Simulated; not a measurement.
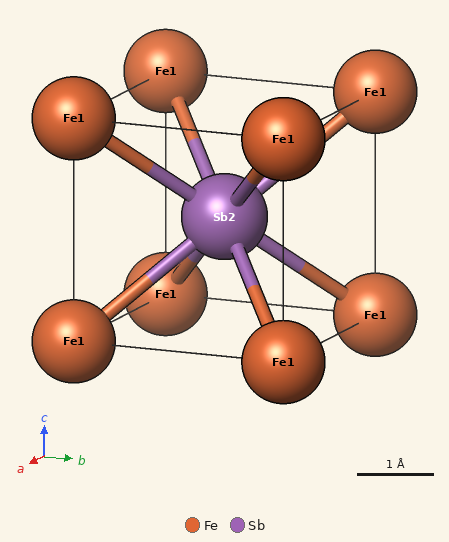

Fig. 1: The input geometry (ball-and-stick view of the cell of the calculation, seen slightly off an axis; atoms are numbered from 1 in the order of the input). Near neighbours in the crystal (not all of them lie inside the picture): Fe has 8 Sb at 2.64 Å; Sb has 8 Fe at 2.64 Å and 6 Sb at 3.05 Å.

# Run report: FeSb, single-point calculation

FeSb (2 atoms in the cell), set up with DFT, PBE, all-electron LAPW.

**Input file**
```yaml
crystal:
  lattice:
    - [3.0489660455, 0.0, 0.0]
    - [0.0, 3.0489660455, 0.0]
    - [0.0, 0.0, 3.0489660455]
  atoms:
    - { symbol: Fe, position: [0.0, 0.0, 0.0], spin: 2.5 }
    - { symbol: Sb, position: [0.5, 0.5, 0.5] }
magnetization:
  spin_polarized: true
kpoints:
  mp_grid: { grid: [14, 14, 14] }
scf:
  max_iter: 75
hamiltonian:
  xc: pbe
  pseudopotentials: { kind: all_electron, lapw: { basis_error: 0.001 } }
output:
  forces: true
  stress: true
  eigenvalues: true
  populations: true
```

Machine: 1 thread of Arm Neoverse V1, 24 GiB of memory available, shared host.

Command:
```bash
dft run input.yaml --threads 1 --pin off --max-ram 3072MiB --backend cpu --events-out ev --progress --plain --runs-dir out
```

**What the program printed**
```
Error: YAML parse error: `scf.occupations.method` is required: fixed only where the cell keeps a band gap throughout the run, explicit beside scf.occupations.values (under evaluate: without them), else a smearing such as fermi_dirac (scf.occupations.width is optional; its entry in the input reference gives the default)
```

**Outcome**

```json
{"quantity": "outcome", "value": "refused by the program"}
{"quantity": "space group (tolerance 0.01 Å)", "value": "Pm-3m (221)"}
```

The input was spoiled on purpose: no occupation method (`scf.occupations`). The program refused the input: “YAML parse error: `scf.occupations.method` is required: fixed only where the cell keeps a band gap throughout the run, explicit beside scf.occupations.values (under evaluate: without them), else a smearing such as fermi_dirac (scf.occupations.width is optional; its entry in the input reference gives the default)”

Timing: the run behind this (2 atoms in its input) lasted 0.03 s of wall time on one thread of Arm Neoverse V1. The machine was shared, and the program was a development build.
